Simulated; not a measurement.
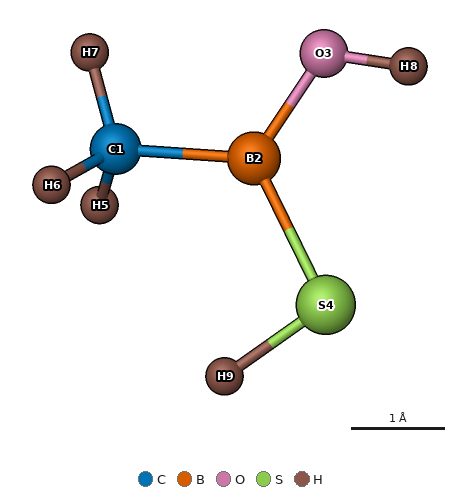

**Figure 1.** The starting structure (ball-and-stick view, seen at a tilt; atoms are numbered from 1 in the order of the input).

Nudged elastic band, with input and output: CH5BOS

System: CH5BOS.
Method: RKS PBE-D4/def2-SVP.

It belongs to a series of runs on one base structure; here: band between the two ends. Figures and captions count atoms from 1; the log counts them from 0 in places.

Input
```yaml
crystal:
  periodic: [false, false, false]
  atoms:
    - { symbol: C, position_ang: [0.225559, 0.86011, -0.672754] }
    - { symbol: B, position_ang: [0.092959, -0.481394, 0.144408] }
    - { symbol: O, position_ang: [0.888826, -1.540788, -0.198616] }
    - { symbol: S, position_ang: [-1.092978, -0.686242, 1.539445] }
    - { symbol: H, position_ang: [-0.727787, 1.110455, -1.184873] }
    - { symbol: H, position_ang: [0.45917, 1.719753, -0.010052] }
    - { symbol: H, position_ang: [1.020059, 0.786759, -1.441055] }
    - { symbol: H, position_ang: [0.750348, -2.335878, 0.347424] }
    - { symbol: H, position_ang: [-1.616156, 0.567224, 1.476084] }
basis:
  gaussian: { orbitals: def2-SVP }
hamiltonian:
  xc: pbe
  dispersion: d4
neb:
  order_check: false
  images: 4
  f_tol: 0.05
  max_iterations: 60
  initial_path: idpp
  climbing: false
  final_atoms:
    - { symbol: C, position_ang: [0.31300554, 0.98379004, -0.83513956] }
    - { symbol: B, position_ang: [-0.03144345, -0.21329664, 0.13024694] }
    - { symbol: O, position_ang: [0.40668953, -1.46534307, -0.20860078] }
    - { symbol: S, position_ang: [-1.00452112, 0.15683404, 1.64160574] }
    - { symbol: H, position_ang: [-0.15002479, 0.80364932, -1.82904394] }
    - { symbol: H, position_ang: [-0.02338577, 1.9741664, -0.47360468] }
    - { symbol: H, position_ang: [1.40947681, 1.02670275, -1.0066019] }
    - { symbol: H, position_ang: [0.16047339, -2.16129426, 0.42522906] }
    - { symbol: H, position_ang: [-1.08027013, -1.10520957, 2.15592013] }
```

Command:
```bash
dft run input.yaml --threads 1 --pin off --max-ram 2048MiB --backend cpu --events-out ev --progress --plain --runs-dir out
```

Output
```
Engine: dft, aarch64-unknown-linux-gnu
Functional definition: PBE
  parameter kappa = 0.804
  parameter beta = 0.06672455060314922
  exchange = pbe_x(kappa = kappa, mu = beta*pi^2/3)
  correlation = pbe_c(beta = beta)
950 factors; their error is unknown
mean field evaluation 1: about -14653.8508 eV, gradient 6.8e1 eV
mean field evaluation 2: about -14626.0936 eV, gradient 1.3e2 eV
mean field evaluation 4: about -14663.8567 eV, gradient 8.5e0 eV
mean field evaluation 8: about -14664.0119 eV, gradient 2.0e-1 eV
mean field evaluation 16: about -14663.9732 eV, gradient 1.4e-4 eV
mean field -14663.97318797 eV, -538.8910750600 hartree, gradient 1.6e-5 eV, S^2 0.000000; 0 other end points of the search recorded, 0 dependent functions left out
the calculation of the forces begins
reference -14663.97321791 eV, -538.8910761603 hartree; 20, 20 occupied and 65, 65 virtual orbitals, 950 factors
950 factors; their error is unknown
mean field evaluation 32: about -14663.9592 eV, gradient 1.3e-3 eV
mean field -14663.95920492 eV, -538.8905611922 hartree, gradient 1.8e-5 eV, S^2 0.000000; 0 other end points of the search recorded, 0 dependent functions left out
[... from here on the field's lines of each further geometry are left out, up to the last ...]
NEB iter   1: max|band force component| = 1.247e0 eV/Å  barrier→ = 0.4230 eV  barrier← = 0.4081 eV  Δτ_max = 0.1485 Å  (162 SCF iters)
NEB iter   2: max|band force component| = 8.464e-1 eV/Å  barrier→ = 0.3589 eV  barrier← = 0.3441 eV  Δτ_max = 0.1199 Å  (110 SCF iters)
NEB iter   3: max|band force component| = 4.258e-1 eV/Å  barrier→ = 0.3482 eV  barrier← = 0.3333 eV  Δτ_max = 0.0374 Å  (112 SCF iters)
NEB iter   4: max|band force component| = 1.773e-1 eV/Å  barrier→ = 0.3436 eV  barrier← = 0.3287 eV  Δτ_max = 0.0775 Å  (114 SCF iters)
NEB iter   5: max|band force component| = 1.004e-1 eV/Å  barrier→ = 0.3454 eV  barrier← = 0.3306 eV  Δτ_max = 0.0947 Å  (113 SCF iters)
NEB iter   6: max|band force component| = 1.510e-1 eV/Å  barrier→ = 0.3449 eV  barrier← = 0.3300 eV  Δτ_max = 0.0471 Å  (111 SCF iters)
NEB iter   7: max|band force component| = 6.573e-2 eV/Å  barrier→ = 0.3419 eV  barrier← = 0.3270 eV  Δτ_max = 0.0937 Å  (113 SCF iters)
NEB iter   8: max|band force component| = 8.296e-2 eV/Å  barrier→ = 0.3361 eV  barrier← = 0.3212 eV  Δτ_max = 0.0469 Å  (109 SCF iters)
NEB iter   9: max|band force component| = 8.412e-2 eV/Å  barrier→ = 0.3336 eV  barrier← = 0.3187 eV  Δτ_max = 0.0234 Å  (114 SCF iters)
NEB iter  10: max|band force component| = 6.813e-2 eV/Å  barrier→ = 0.3322 eV  barrier← = 0.3173 eV  Δτ_max = 0.0234 Å  (107 SCF iters)
NEB iter  11: max|band force component| = 5.448e-2 eV/Å  barrier→ = 0.3310 eV  barrier← = 0.3162 eV  Δτ_max = 0.0234 Å  (117 SCF iters)
the calculation of the forces begins
reference -14663.95321226 eV, -538.8903409660 hartree; 20, 20 occupied and 65, 65 virtual orbitals, 950 factors
950 factors; their error is unknown
mean field evaluation 480: about -14663.6854 eV, gradient 1.7e-1 eV
mean field -14663.64433416 eV, -538.8789899054 hartree, gradient 1.3e-5 eV, S^2 0.000000; 1 other end points of the search recorded, 0 dependent functions left out
the calculation of the forces begins
reference -14663.64436460 eV, -538.8789910241 hartree; 20, 20 occupied and 65, 65 virtual orbitals, 950 factors
NEB iter  12: max|band force component| = 3.537e-2 eV/Å  barrier→ = 0.3301 eV  barrier← = 0.3152 eV  Δτ_max = 0.0000 Å  (222 SCF iters)
```

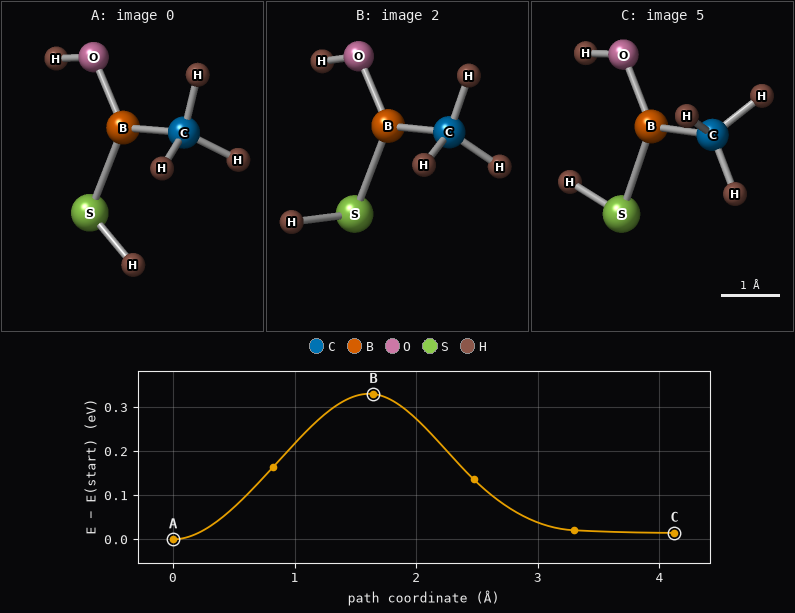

**Figure 2.** Images of the last band (counted from 0; ball-and-stick, seen at a tilt) above the energy along the path; the line is a cubic interpolation that uses the forces. The highest image is number 2, 0.330 eV above the start and 0.315 eV above the end; the end lies 0.015 eV above the start. The path is 4.12 Å long. The band converged in 12 iterations.

```
Total energy: -14663.80248906 eV, -538.8848019906 hartree
Atom 0 at     0.539266     0.940405    -0.619226 Å, force    -0.001522    -0.000925    -0.006803 eV/Å
Atom 1 at     0.075208    -0.354861     0.131283 Å, force    -0.008332     0.005664     0.023568 eV/Å
Atom 2 at     0.267648    -1.575790    -0.434039 Å, force     0.001049    -0.007662    -0.023847 eV/Å
Atom 3 at    -0.738685    -0.273586     1.845279 Å, force     0.000650     0.012859    -0.008891 eV/Å
Atom 4 at    -0.353882     1.544008    -0.893796 Å, force     0.013127     0.010975     0.011344 eV/Å
Atom 5 at     1.137558     1.591721     0.051383 Å, force     0.000816    -0.000436    -0.003523 eV/Å
Atom 6 at     1.115876     0.728909    -1.540728 Å, force     0.002101    -0.004243    -0.008909 eV/Å
Atom 7 at    -0.055044    -2.285369     0.156267 Å, force    -0.004266     0.011461     0.017522 eV/Å
Atom 8 at    -1.987946    -0.315440     1.303587 Å, force    -0.003623    -0.027693    -0.000460 eV/Å
Dipole moment:    -0.151851    -0.122177    -0.116718 e Å
this run last wrote the band of iteration 12 to [file]
```

The last band as extended XYZ (Å, eV, eV/Å)
```
9
Properties=species:S:1:pos:R:3:forces:R:3 image=0 energy=-14664.13251
C     0.2256    0.8601   -0.6728    0.0021   0.0132  -0.0122
B     0.0930   -0.4814    0.1444   -0.0100  -0.0080   0.0122
O     0.8888   -1.5408   -0.1986    0.0048  -0.0031   0.0071
S    -1.0930   -0.6862    1.5394    0.0047  -0.0011  -0.0078
H    -0.7278    1.1105   -1.1849    0.0001  -0.0041   0.0033
H     0.4592    1.7198   -0.0101   -0.0003  -0.0075   0.0022
H     1.0201    0.7868   -1.4411    0.0036   0.0056  -0.0070
H     0.7503   -2.3359    0.3474   -0.0028   0.0024  -0.0031
H    -1.6162    0.5672    1.4761   -0.0022   0.0026   0.0053
9
Properties=species:S:1:pos:R:3:forces:R:3 image=1 energy=-14663.96825
C     0.3691    0.9180   -0.6379   -0.0312  -0.0192   0.0093
B     0.0987   -0.4225    0.1438   -0.0247  -0.0285   0.0153
O     0.6580   -1.5798   -0.3128    0.1085  -0.0246   0.0044
S    -0.8663   -0.5693    1.7372   -0.0555  -0.1335  -0.0614
H    -0.5701    1.3938   -0.9903   -0.0372   0.0099   0.0359
H     0.8682    1.6630    0.0179   -0.0467  -0.0207   0.0017
H     1.0135    0.7444   -1.5229   -0.0169  -0.0160   0.0030
H     0.3475   -2.3405    0.2156    0.0765  -0.0341  -0.0265
H    -1.9185    0.1929    1.3493    0.0272   0.2668   0.0182
9
Properties=species:S:1:pos:R:3:forces:R:3 image=2 energy=-14663.80246
C     0.5393    0.9404   -0.6192   -0.0015  -0.0009  -0.0068
B     0.0752   -0.3549    0.1313   -0.0083   0.0057   0.0236
O     0.2676   -1.5758   -0.4340    0.0010  -0.0077  -0.0238
S    -0.7387   -0.2736    1.8453    0.0006   0.0129  -0.0089
H    -0.3539    1.5440   -0.8938    0.0131   0.0110   0.0113
H     1.1376    1.5917    0.0514    0.0008  -0.0004  -0.0035
H     1.1159    0.7289   -1.5407    0.0021  -0.0042  -0.0089
H    -0.0550   -2.2854    0.1563   -0.0043   0.0115   0.0175
H    -1.9879   -0.3154    1.3036   -0.0036  -0.0277  -0.0005
9
Properties=species:S:1:pos:R:3:forces:R:3 image=3 energy=-14663.99610
C     0.6820    0.9368   -0.6082    0.0459  -0.0184   0.0079
B    -0.0169   -0.2782    0.1017   -0.0556   0.0416  -0.0236
O    -0.0339   -1.5011   -0.5083   -0.0295   0.0269   0.0025
S    -0.8262    0.0489    1.7402   -0.0415   0.1364  -0.0389
H    -0.1047    1.6685   -0.8927    0.0363   0.0181  -0.0360
H     1.3604    1.4817    0.0810    0.0220   0.0093  -0.0066
H     1.2421    0.6455   -1.5171    0.0390  -0.0101   0.0044
H    -0.4266   -2.2064    0.0373   -0.0556   0.0393   0.0068
H    -1.8762   -0.7958    1.5662    0.0389  -0.2430   0.0836
9
Properties=species:S:1:pos:R:3:forces:R:3 image=4 energy=-14664.11178
C     0.7742    0.9101   -0.5830    0.0022  -0.0026   0.0032
B    -0.1102   -0.2180    0.0730   -0.0080   0.0012  -0.0009
O    -0.3177   -1.3773   -0.6246    0.0014   0.0027  -0.0024
S    -0.8337    0.1180    1.7290   -0.0006   0.0004  -0.0011
H     0.1137    1.6339   -1.1087    0.0012  -0.0027  -0.0072
H     1.3606    1.4933    0.1544   -0.0026   0.0030   0.0014
H     1.4647    0.4865   -1.3391    0.0047  -0.0001   0.0024
H    -0.8882   -2.0198   -0.1674   -0.0052   0.0040   0.0002
H    -1.5633   -1.0267    1.8664    0.0069  -0.0057   0.0043
9
Properties=species:S:1:pos:R:3:forces:R:3 image=5 energy=-14664.11766
C     0.2408    0.9891   -0.8527    0.0007   0.0072  -0.0061
B    -0.0386   -0.2159    0.1239   -0.0046  -0.0059   0.0100
O    -0.1197   -1.4750   -0.4077    0.0043  -0.0115  -0.0100
S    -0.2428    0.1570    1.9092    0.0031   0.0001   0.0004
H    -0.5866    1.0682   -1.5902    0.0019  -0.0012   0.0009
H     0.3484    1.9693   -0.3504   -0.0003  -0.0020  -0.0010
H     1.1626    0.7927   -1.4401   -0.0027   0.0000   0.0031
H    -0.2961   -2.1749    0.2448   -0.0016   0.0146   0.0036
H    -0.4679   -1.1104    2.3632   -0.0009  -0.0012  -0.0010
```

Results in brief

| quantity | value |
| --- | --- |
| outcome | converged |
| highest image above the start | 0.330 eV |
| highest image above the end | 0.315 eV |
| hardware | 1 thread of Arm Neoverse V1, 24 GiB of memory available, shared host |
| wall time | 1.9 min |
| peak memory | 0.11 GiB |

Notes

Whether the highest image is a saddle point, and of what order, was not checked.
